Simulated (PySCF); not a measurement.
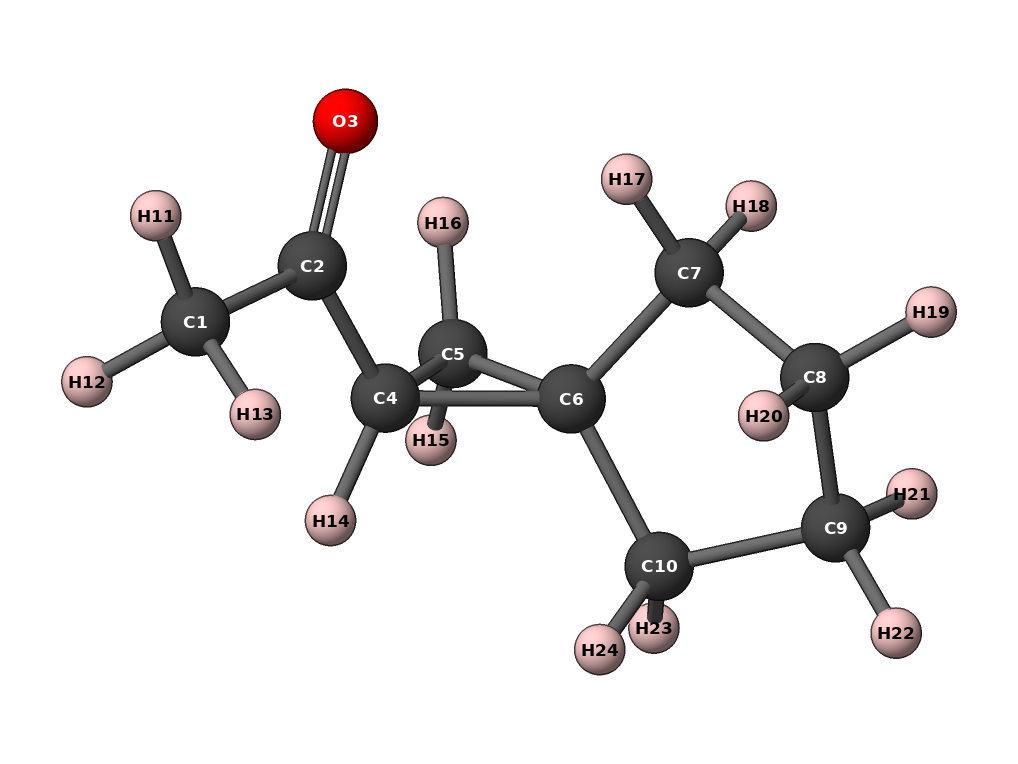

The questions are on Hirshfeld charges. Computed geometry: PBE0-D3(BJ)/def2-SVP optimisation. No frequency run is at hand to confirm it as a minimum. Method: PBE0/pcSseg-1 in acetone (IEF-PCM) (PySCF 2.14.0).

Give the Hirshfeld charges atom by atom.

| atom | value (e) |
| --- | --- |
| C1 | −0.12 |
| C2 | 0.17 |
| O3 | −0.27 |
| C4 | −0.06 |
| C5 | −0.09 |
| C6 | 0.02 |
| C7 | −0.07 |
| C8 | −0.07 |
| C9 | −0.07 |
| C10 | −0.06 |
| H11 | 0.05 |
| H12 | 0.06 |
| H13 | 0.06 |
| H14 | 0.05 |
| H15 | 0.05 |
| H16 | 0.04 |
| H17 | 0.03 |
| H18 | 0.04 |
| H19 | 0.04 |
| H20 | 0.04 |
| H21 | 0.04 |
| H22 | 0.04 |
| H23 | 0.04 |
| H24 | 0.04 |

The PBE0/pcSseg-1 NMR shielding run behind this (24 atoms in its input) needed 56 s of wall time on one thread (processor not recorded).
